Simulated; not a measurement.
BrH$_{3}$O$_{2}$Si

Input

```
crystal:
  periodic: [false, false, false]
  atoms:
    - { symbol: O, position_ang: [0.044, 1.5637, -0.2071] }
    - { symbol: Si, position_ang: [0.0569, 0.0687, 0.3736] }
    - { symbol: O, position_ang: [0.6168, -0.9179, -0.8218] }
    - { symbol: Br, position_ang: [-1.9102, -0.5867, 0.83] }
    - { symbol: H, position_ang: [-0.2631, 1.6589, -1.1679] }
    - { symbol: H, position_ang: [0.9229, 0.0111, 1.5686] }
    - { symbol: H, position_ang: [0.5939, -1.8658, -0.6212] }
basis:
  gaussian: { orbitals: def2-SVP }
hamiltonian:
  xc: pbe0
relax:
  f_tol: 0.02
  max_steps: 50
output:
  orbitals: {}
```

Run with:

```sh
dft run input.yaml --threads 2 --pin off --max-ram 3072MiB --backend cpu --events-out ev --progress --plain --runs-dir out
```

The fields are those of the run's last geometry, not of the input's.

Theory: RKS PBE0/def2-SVP.

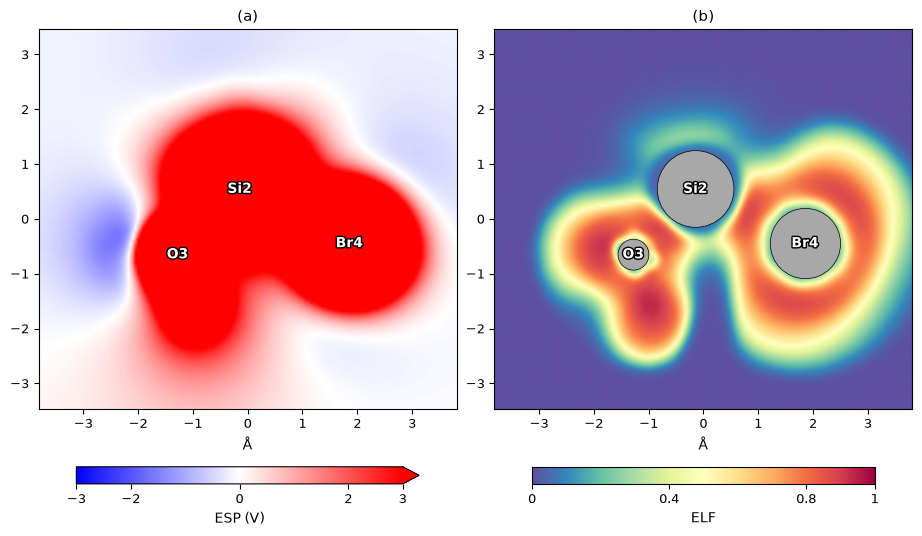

Figure 1. (a) electrostatic potential; (b) electron localisation function on the plane of atoms O3, Si2 and Br4. Grey discs cover the atomic cores in the ELF map.

What do the fields say about this system?

Answer.
- Atoms in the plane: Si, O and Br.
- Si–O (1.65 Å): the ELF peaks at about 0.90 between the atoms: a polar covalent bond.
- Si–Br (2.24 Å): the ELF peaks at about 0.85 between the atoms; a shared but strongly polarised pair.
- The ELF also peaks beside Br4 and O3, away from the bonds: lone-pair regions.
- In this plane, outside the dense part of the molecule, the potential is most negative (−1.6 V) near O3.

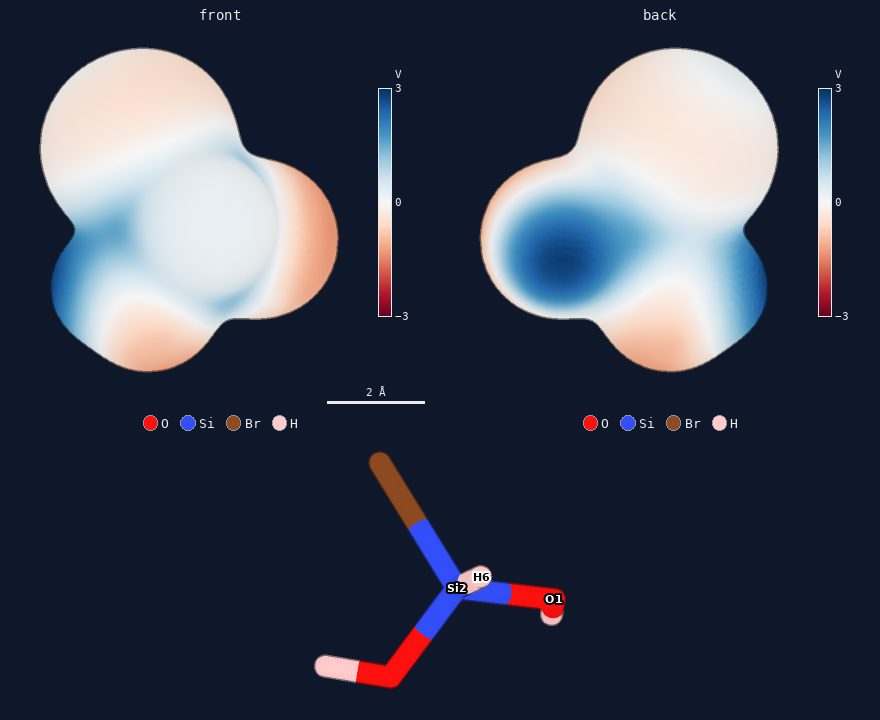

Figure 2. The electrostatic potential painted on the density surface at 0.002 e/bohr³, seen from the front and from behind; the colour scale runs from red (negative) to blue (positive). The bare structure is drawn below in the same view.

Which sites attract a positive test charge, and which a negative one?

Answer. A positive charge is drawn to the negative regions and a negative charge to the positive ones. The most negative region (about −1.3 V) lies over O1, the most positive (about +2.8 V) over H5 and H7. Br4 shows a σ-hole: about +0.2 V at the tip opposite its bond, against about −0.3 V on its flanks. O1 is a likely acceptor of a hydrogen bond.

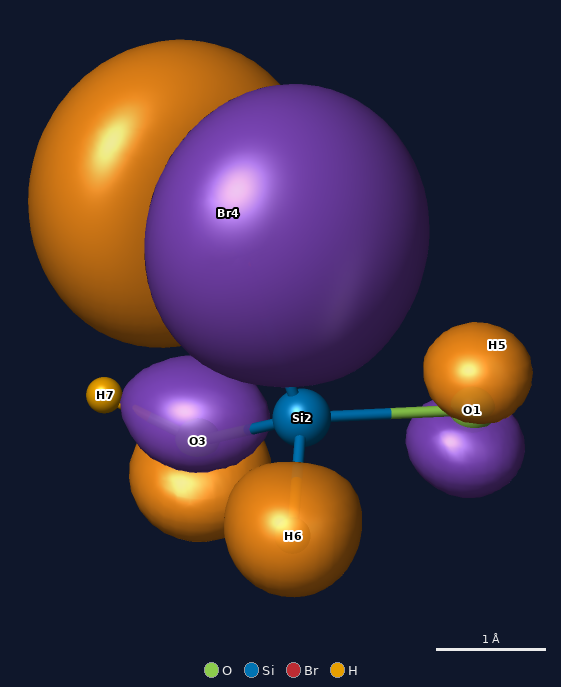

Figure 3. The HOMO at ±0.08 Å⁻³ᐟ² (orange and purple are the two phases), seen from one side.

Where does this orbital lie, and at what energy?

Answer. It lies mainly on Br4 (about 85 %); largely a lone pair of Br4. Its energy is −8.46 eV.

The PBE0/def2-SVP relaxation behind this (7 atoms in its input) took 9.7 s (wall time) on 2 threads of Intel Xeon 6975P-C (Granite Rapids), with a peak memory of 0.23 GiB. The host was shared with other jobs. The program was a development build.
